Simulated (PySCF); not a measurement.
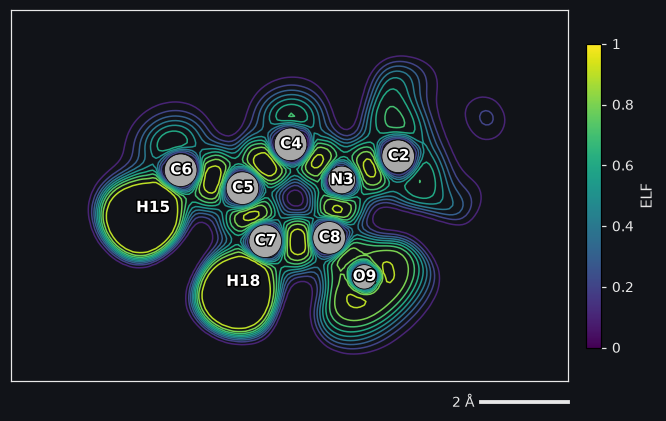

C7H9NO (SMILES C=CN1CC(C)=CC1=O). Electron localisation function on the plane of atoms C2, N3 and C4. Grey discs cover the atomic cores.

Geometry: GFN2-xTB.

Computed with PySCF 2.14.0, PBE0/pcSseg-1, SCF density, gas phase, non-relativistic.

```xyz
18

C    -2.7863   -0.6019    1.2139
C    -2.2524    0.0322    0.1878
N    -0.8692    0.2979    0.0941
C     0.0582   -0.6337   -0.4961
C     1.3713    0.0885   -0.3903
C     2.6342   -0.5204   -0.8820
C     1.1720    1.2747    0.1838
C    -0.2595    1.4523    0.5071
O    -0.8117    2.3970    1.0248
H    -2.1842   -0.9443    2.0388
H    -3.8437   -0.7888    1.2704
H    -2.8546    0.3967   -0.6388
H    -0.2042   -0.8503   -1.5395
H     0.0688   -1.5846    0.0509
H     3.4707    0.1530   -0.7187
H     2.8293   -1.4588   -0.3637
H     2.5598   -0.7400   -1.9467
H     1.9016    2.0306    0.4042
```

> Describe what can be read from this map.

The plane passes through C, N, O and H nuclei. C–O (1.21 Å): the ELF peaks at about 0.85 between the atoms (a short, multiple covalent bond). C–C (1.33 Å): the ELF peaks at about 0.90 between the atoms: a short, multiple covalent bond. C–N (1.37 Å): the ELF peaks at about 0.90 between the atoms: localised, covalent bonding. C–H (1.07 Å): the ELF climbs to about 1 towards the hydrogen, as it does in any bond to H (an ordinary covalent bond to hydrogen). C–N (1.41 Å): the ELF peaks at about 0.95 between the atoms; a covalent bond. The ELF also peaks beside O9, away from the bonds: lone-pair regions.

Run time: the PBE0/pcSseg-1 NMR shielding run behind this (18 atoms in its input) took 35 s of wall time on one thread of Intel Xeon Platinum 8581C, with a peak memory of 0.9 GiB. The host was shared with other jobs.
